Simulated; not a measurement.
Input

```
crystal:
  periodic: [false, false, false]
  atoms:
    - { symbol: "N", position_ang: [-0.1159, 1.3415, 1.4032] }
    - { symbol: C, position_ang: [-0.8782, 0.9116, 0.2007] }
    - { symbol: C, position_ang: [-0.1128, -0.0809, -0.6793] }
    - { symbol: Si, position_ang: [0.3068, -1.7579, 0.079] }
    - { symbol: S, position_ang: [1.5306, 0.6317, -1.2175] }
    - { symbol: H, position_ang: [0.73086, 0.79561, 1.45919] }
    - { symbol: H, position_ang: [-0.65986, 0.98011, 2.24297] }
    - { symbol: H, position_ang: [-1.7838, 0.4816, 0.5138] }
    - { symbol: H, position_ang: [-1.1318, 1.8052, -0.3668] }
    - { symbol: H, position_ang: [-0.6541, -0.2421, -1.5605] }
    - { symbol: H, position_ang: [0.8566, -2.6504, -0.9149] }
    - { symbol: H, position_ang: [1.1489, -1.7268, 1.2846] }
    - { symbol: H, position_ang: [-1.1047, -2.3828, 0.4436] }
    - { symbol: H, position_ang: [1.8272, -0.3071, -2.0658] }
basis:
  gaussian: { orbitals: def2-SVP }
hamiltonian:
  xc: pbe
relax:
  f_tol: 0.015
  max_steps: 40
output:
  orbitals: {}
```

Command:

```sh
dft run input.yaml --threads 2 --pin off --max-ram 3072MiB --backend cpu --events-out ev --progress --plain --runs-dir out
```

The fields are those of the relaxed geometry.

All numbers below come from RKS PBE/def2-SVP.

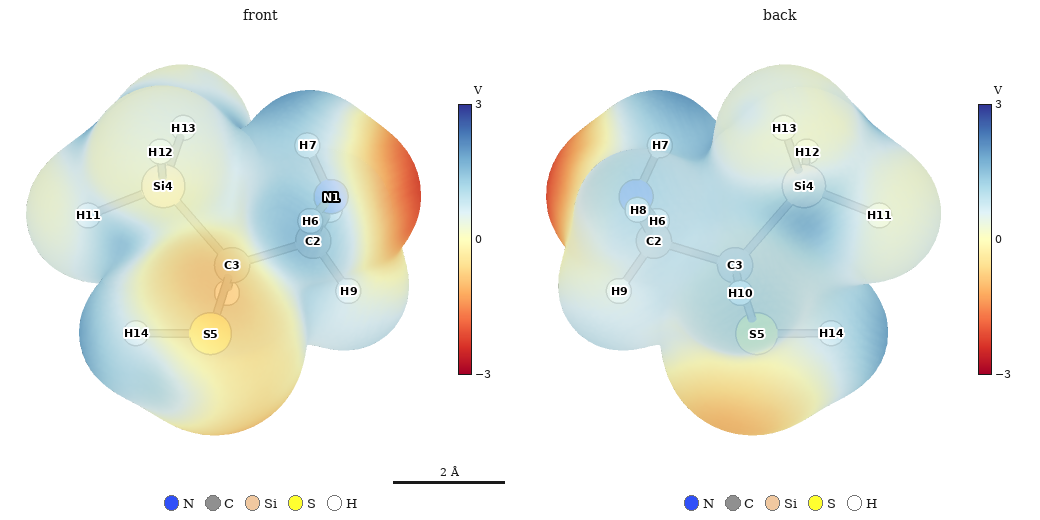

C$_{2}$H$_{9}$NSSi (SMILES NCC([SiH3])S). The electrostatic potential painted on the density surface at 0.004 e/bohr³, seen from the front and from behind; the colour scale runs from red (negative) to blue (positive).

**Describe the electrostatic potential map.**

The most negative region (about −2.0 V, or −46 kcal/mol for a unit charge) lies over N1, the most positive (about +1.8 V, or +42 kcal/mol for a unit charge) over Si4, H7 and H14. N1 is a likely acceptor of a hydrogen bond.

Run time: the PBE/def2-SVP relaxation behind this (14 atoms in its input) took 23 s (wall time) on 2 threads of Intel Xeon Platinum 8488C (Sapphire Rapids), with a peak memory of 0.2 GiB. The host was shared with other jobs. The program was a development build.
